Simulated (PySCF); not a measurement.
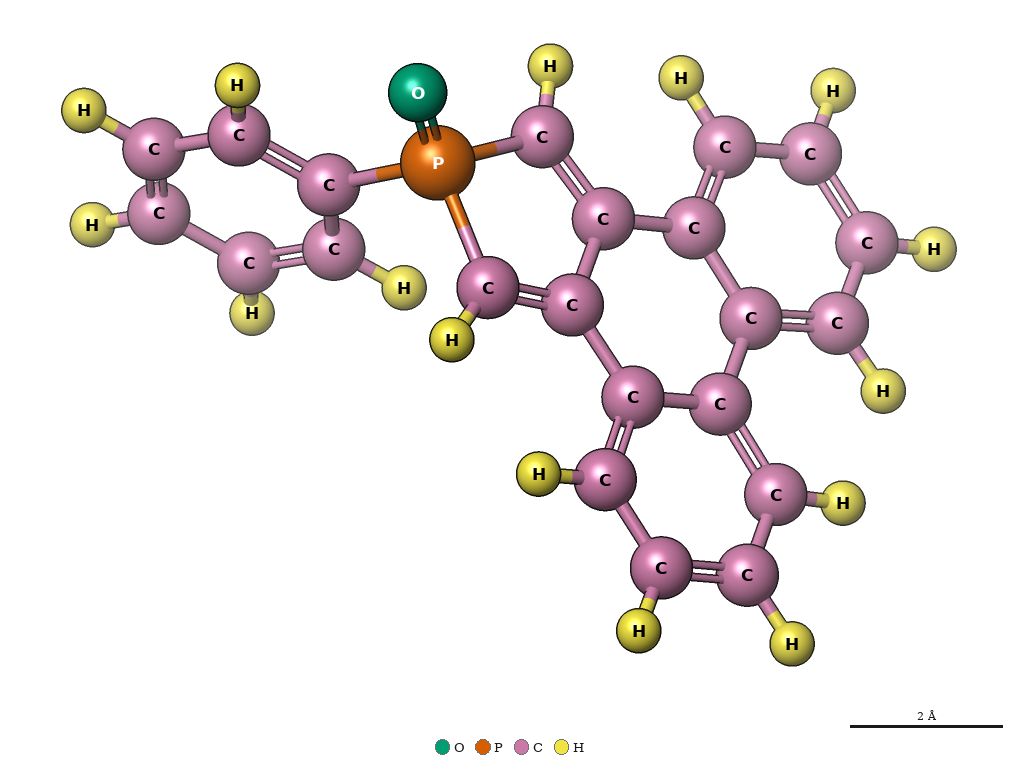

Atoms fade into the background with distance from the viewer. Computed geometry: GFN2-xTB optimisation. No frequency run is at hand to confirm it as a minimum. Masses are those of the most abundant isotopes; constants are for the rigid equilibrium geometry.

**What kind of rotor is it, and what are its rotational constants in MHz?**

An asymmetric top (Cs): A = 369, B = 152, C = 131 MHz. Ray's parameter κ is −0.82, nearer the prolate limit.

Cost: the run behind this (39 atoms in its input) took 3.7 min (wall time) on 2 threads of Arm Neoverse V1, with a peak memory of 1.5 GiB. The host was shared with other jobs.
